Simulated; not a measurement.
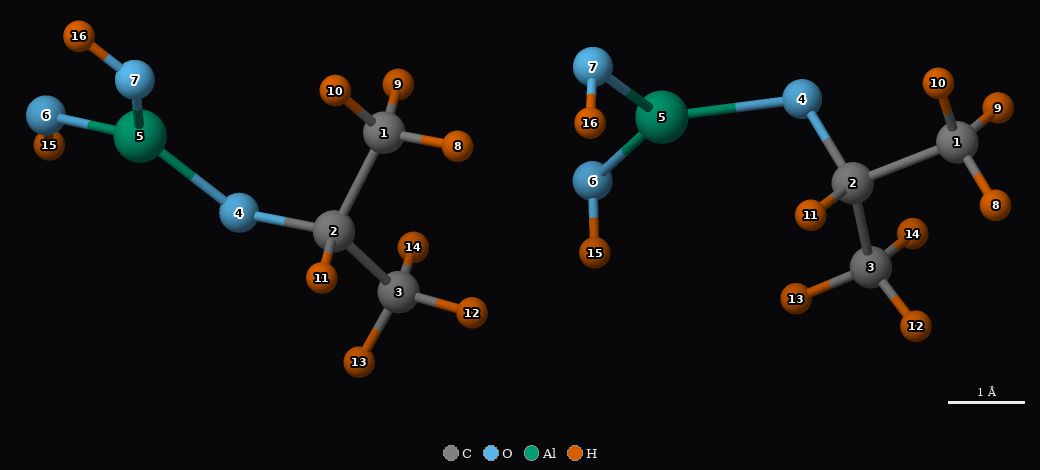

Two geometries of C₃H₉AlO₃ (coarse preliminary run), drawn at one scale. One is the start of a relaxation, the other its converged end. The picture is a ball-and-stick view, seen from a free direction.

Method: RKS PBE-D4/def2-SVP. Set-up: force threshold 0.03 eV/Å; at most 200 steps.

Q: Which geometry has the lower energy?

A: The left one is the relaxed one. The start comes from a force field. The energy falls by 135.1 kJ/mol in 28 accepted moves (29 points after the start). Largest force component: 2.6 eV/Å at the start, 0.019 eV/Å at the end. The line search rejected the trial step at point 5 of the run, counted from 0. The forces were under the threshold at step 22 (counted from 0), but the run went on from there. The largest moves after the best rigid fit, 1.62 Å, are those of O4 and H15. Largest moves by element: H 1.62 Å, O 1.61 Å, C 0.73 Å, Al 0.38 Å. Among the contacts that change: O4–Al5 1.881 → 1.710 Å, Al5–O6 1.836 → 1.713 Å, Al5–O7 1.834 → 1.714 Å, C1–H9 1.057 → 1.111 Å. Among the angles between lasting bonds that change: C2–O4–Al5 108.8° → 132.9°, Al5–O6–H15 102.4° → 120.6°, Al5–O7–H16 105.2° → 121.1°. Among other motions, groups turn about C2–O4 by about 105°, O4–Al5 by about 100°, Al5–O6 by about 90°.

Run time: the run behind this (16 atoms in its input) needed 60 s (wall time) on 4 threads of Arm Neoverse V1. Command: `dft run in.yaml --threads 4 --pin off --events-out ev --progress --plain --max-ram 11315MiB`. The host was shared, and the program was a development build.
